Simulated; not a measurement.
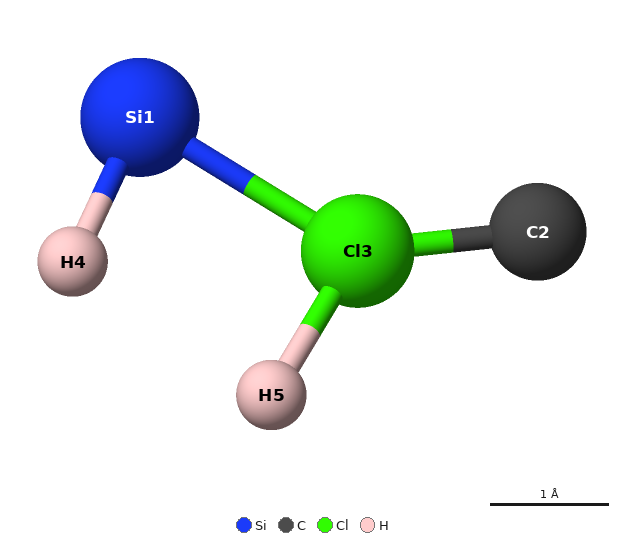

The atoms are numbered. Charge −1, singlet. Computed geometry: PBE0-D4/def2-TZVPD optimisation. No frequency run is at hand to confirm it as a minimum.

Which atoms are bonded, and how long are the bonds?

| bond | length (Å) |
| --- | --- |
| Si1–Cl3 | 2.237 |
| Si1–H4 | 1.534 |
| C2–Cl3 | 1.558 |
| Cl3–H5 | 1.606 |

Timing: the PBE0-D4/def2-TZVPD run behind this (5 atoms in its input) took 10 s (wall time) on 2 threads of Intel Xeon 6975P-C. The host was shared with other jobs. The program was a development build.
